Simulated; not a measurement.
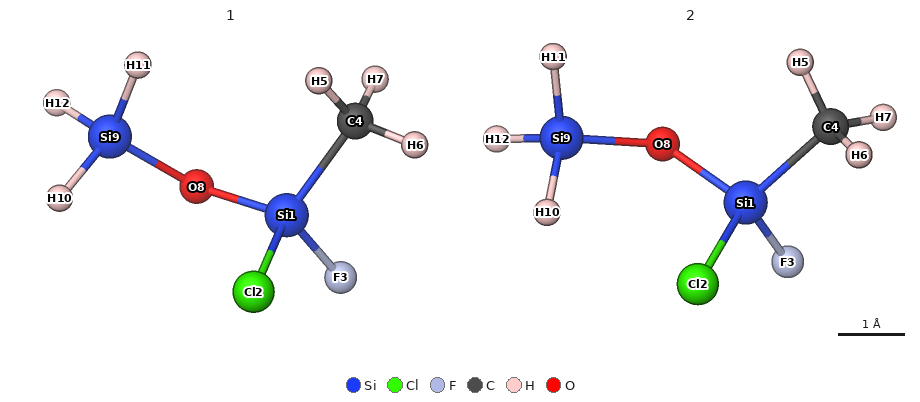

Two geometries of CH6ClFOSi2, drawn at one scale. One is the start of a relaxation, the other its converged end. A ball-and-stick model, seen at a tilt.

The calculation used RKS B3LYP-D4/STO-3G. Set-up: no spin polarisation; force threshold 0.02 eV/Å; at most 40 steps.

Which one is relaxed?

Answer. Structure 1 is the relaxed one. The run prepares the start of a later molecular dynamics calculation, from a guessed geometry. H7 moves most after the best rigid fit: 0.95 Å. By element the largest moves are H 0.95 Å, O 0.67 Å, F 0.35 Å, Cl 0.34 Å, C 0.25 Å, Si 0.20 Å. Among the contacts that change: Si1–F3 1.590 → 1.623 Å, Si1–O8 1.679 → 1.659 Å, O8–Si9 1.680 → 1.700 Å, Si9–H12 1.460 → 1.445 Å. Bond angles that change, for instance: C4–Si1–O8 109.5° → 114.7°, F3–Si1–O8 109.5° → 105.2°, O8–Si9–H12 109.5° → 105.9°. Among other motions, groups turn about O8–Si9 by about 55°, Si1–O8 by about 40°, Si1–C4 by about 40°. The energy falls by 5.03 kcal/mol in 17 accepted moves (18 points after the start). Largest force component: 1.8 eV/Å at the start, 0.019 eV/Å at the end. The line search rejected the trial step at point 11 of the run, counted from 0. The forces were under the threshold at step 16 (counted from 0), but the run went on from there.

Limits of the set-up: STO-3G is a minimal basis, so the numbers are rough.

Cost: the B3LYP-D4/STO-3G relaxation behind this (12 atoms in its input) took 78 s of wall time on one thread of AMD EPYC 7R43 (Zen 3), with a peak memory of 0.2 GiB. Launch command: `dft run input.yaml --threads 1 --pin off --max-ram 2048MiB --backend cpu --events-out ev --progress --plain --runs-dir out`. The host was shared with other jobs. The program was a development build.
